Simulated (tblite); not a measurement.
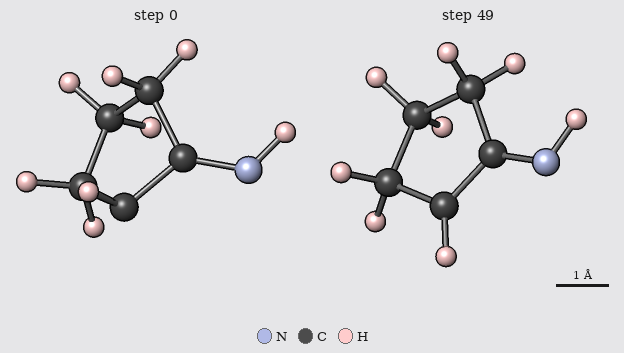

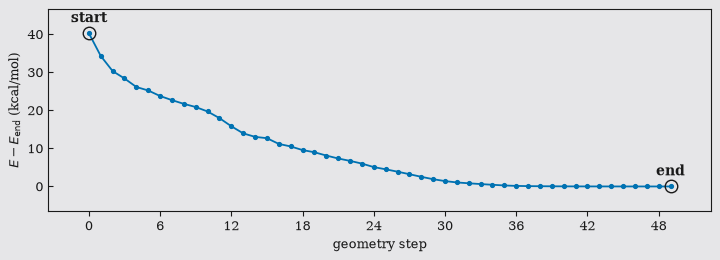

First and last geometry of a relaxation of C₅H₈N (multiplicity 2), with the history of the run. The picture is a ball-and-stick view, seen at a tilt.

All numbers below come from tblite, GFN2-xTB geometry optimisation, gas phase. 

Q: What do the curves and the structures tell?

A: It converged. Over 49 geometry steps the energy falls by 40.3 kcal/mol. The largest move after the best rigid fit is that of an H atom, 1.66 Å. By element the largest moves are H 1.66 Å, N 0.76 Å, C 0.34 Å. Near-neighbour distances that change, for instance: C–C 1.486 → 1.397 Å, C–C 1.554 → 1.478 Å, C–H 1.125 → 1.074 Å, C–C 1.488 → 1.538 Å. Among the angles between lasting bonds that change: C–C–H 103.3° → 124.0°, C–C–C 98.8° → 112.0°, C–C–H 111.7° → 123.9°.

Cost: the GFN2-xTB geometry optimisation behind this (14 atoms in its input) needed 0.21 s (wall time) on one thread of Arm Neoverse V1, with a peak memory of 0.18 GiB. The host was shared, so the time is rough.
